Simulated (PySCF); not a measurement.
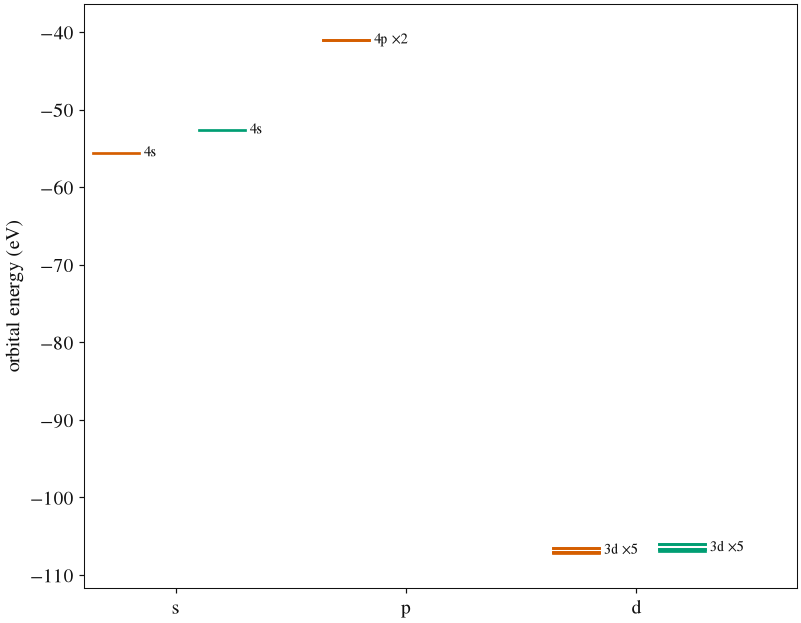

Figure 1. Orbital energies of the mean field, from the top down to −107.1 eV, by angular momentum, α spin at the left of each column and β at the right; ×n counts the orbitals under one label. The highest filled orbital is 4p α at −41.0 eV, the lowest empty one p α at −40.1 eV.

**Br³⁺: atomic calculation**

- system: Br³⁺, configuration 1s2 2s2 2p6 3s2 3p6 3d10 4s2 4p2, multiplicity 3.
- method: unrestricted M06-L, aug-cc-pVQZ-PP with ECP10, scalar-relativistic core potential (PySCF)

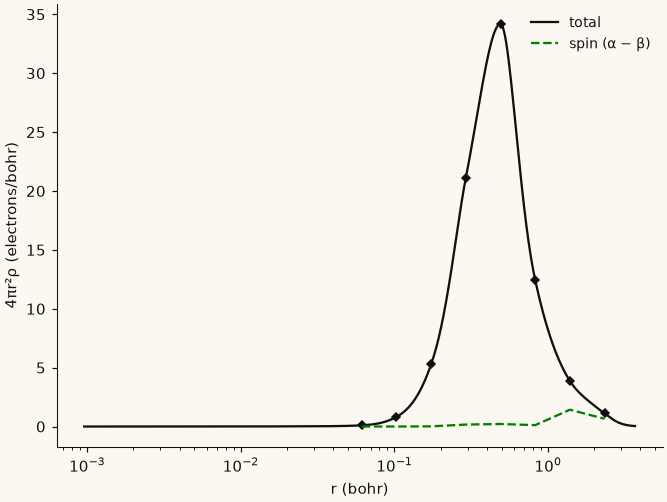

Figure 2. Spherically averaged radial density 4πr²ρ of the mean field (valence electrons alone, under a core potential) and its spin part; markers are the stored points, which are sparse, and the line is a monotone interpolation between them. The largest stored value is 34.2 electrons/bohr at r = 0.49 bohr. Root-mean-square radii of the shells: 3s 0.591, 3p 0.611, 3d 0.643, 4s 1.65, 4p 1.87 bohr.

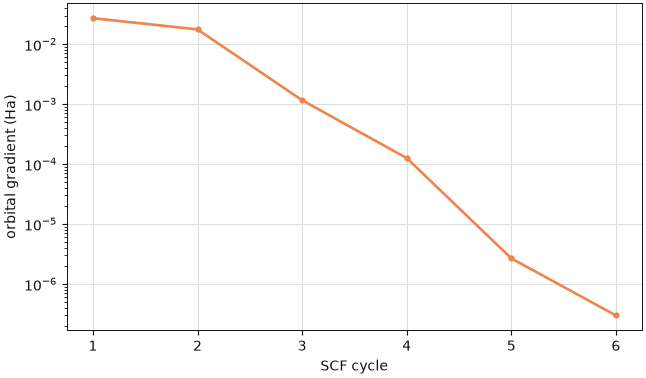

Figure 3. Convergence: orbital gradient against the SCF cycle. The residual falls at every step. It goes from 0.027 to 3.0×10⁻⁷ in 6 steps.

Input and output of the run follow.

### Input
```python
from pyscf import gto, scf, dft, mp, cc
mol = gto.M(atom="Br 0 0 0", charge=3, spin=2, symmetry="D2h",
            basis="aug-cc-pVQZ-PP",
            ecp="aug-cc-pVQZ-PP")
mf = dft.UKS(mol, xc="M06L")
mf.irrep_nelec = {'Ag': (4, 4), 'B1g': (1, 1), 'B2g': (1, 1), 'B3g': (1, 1), 'B1u': (2, 1), 'B2u': (2, 1), 'B3u': (1, 1)}
mf.kernel()
```

The script is an equivalent of what the driver set up; the driver started from orbitals of its own, so the log can be shorter than this script's would be, and it computed the properties (radii, ⟨L²⟩, response) afterwards. It held the occupations shell by shell, which the script's counts by irreducible representation don't always enforce.

### Output (extracts)
```
damping factor = 0
level_shift factor = 0
DIIS = <class 'pyscf.scf.diis.CDIIS'>
diis_start_cycle = 1
diis_space = 10
diis_damp = 0
SCF conv_tol = 1e-09
SCF conv_tol_grad = None
number electrons alpha = 12  beta = 10
XC functionals = M06L
    Y. Zhao and D. G. Truhlar.,  J. Chem. Phys. 125, 194101 (2006)
    Y. Zhao and D. G. Truhlar.,  J. Chem. Phys. 125, 194101 (2006)
    Y. Zhao and D. G. Truhlar.,  Theor. Chem. Acc. 120, 215 (2008)
cycle= 1 E= -414.358849358034  delta_E= -0.00683  |g|= 0.0271  |ddm|= 0.753
cycle= 2 E= -414.358930103532  delta_E= -8.07e-05  |g|= 0.0176  |ddm|= 0.0709
cycle= 3 E= -414.35896335574  delta_E= -3.33e-05  |g|= 0.00116  |ddm|= 0.038
cycle= 4 E= -414.358963687203  delta_E= -3.31e-07  |g|= 0.000126  |ddm|= 0.00356
cycle= 5 E= -414.358963690629  delta_E= -3.43e-09  |g|= 2.68e-06  |ddm|= 0.0009
cycle= 6 E= -414.358963690633  delta_E= -4.21e-12  |g|= 2.99e-07  |ddm|= 2.03e-05
converged SCF energy = -414.358963690633  <S^2> = 2.0026633  2S+1 = 3.001775
```

### Results in brief

| quantity | value |
| --- | --- |
| outcome | converged |
| total energy (valence electrons, under a core potential) | −414.358964 hartree |
| ⟨S²⟩ | 2.003 |
| ⟨L²⟩ | 2.01 |
| static polarisability | 5.87 bohr³ |
| C₆ of the like pair | 22.0 hartree bohr⁶ |
| SCF iterations | 6 |
| hardware | 1 CPU thread, shared host |
| CPU time | 10 s (integrals apart) |
